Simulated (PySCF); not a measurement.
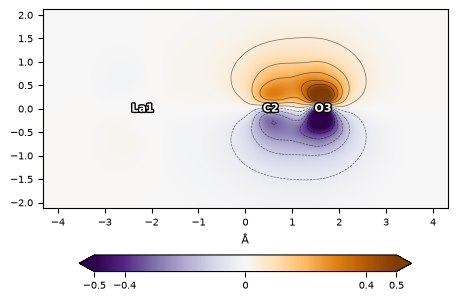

Figure. CLaO (charge +3). The HOMO−1 on a plane that holds the molecular axis (values in Å⁻³ᐟ²; the overall sign is arbitrary).

Core potentials replace the inner electrons of La.

Theory: RKS PBE0, La def2-SVP with ECP46, C def2-SVP, O def2-SVP; non-relativistic Hamiltonian with scalar-relativistic core potentials where named; density fitting in PySCF 2.14.0.

```xyz
3

La    0.0000    0.0000   -0.6935
C     0.0000    0.0000    2.0458
O     0.0000    0.0000    3.1576
```

Q: Where does this orbital lie, and at what energy?

A: It lies mainly on O3 (about 65 %) and C2 (about 35 %); π-bonding across O3–C2. It is one of a degenerate set, so its orientation is arbitrary. Its energy is −28.06 eV.
